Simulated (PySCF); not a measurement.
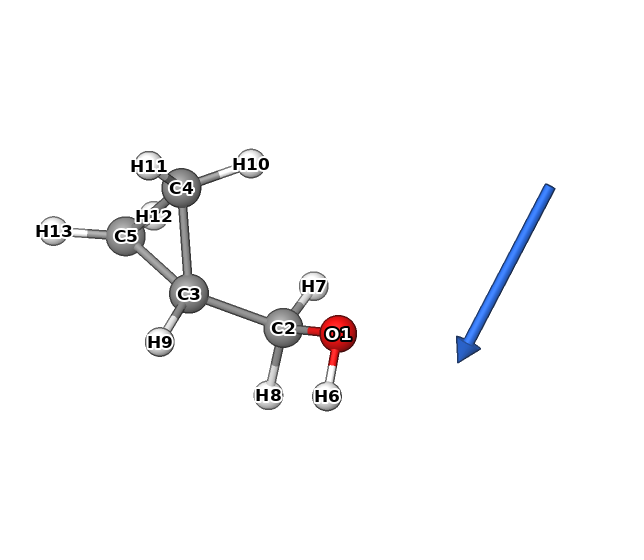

The arrow beside the molecule shows the direction of the dipole moment, from the negative to the positive end (its length means nothing). Geometry: a frame of a GFN2-xTB molecular-dynamics simulation, not a minimum. Method: PBE0/pcSseg-1, gas phase (PySCF 2.14.0).

How large is the dipole moment?

Answer. 1.59 D; it points from the side of H10 to the side of H8 (the outermost atoms at the two ends).

The PBE0/pcSseg-1 NMR shielding run behind this (13 atoms in its input) took 23 s on one thread (processor not recorded).
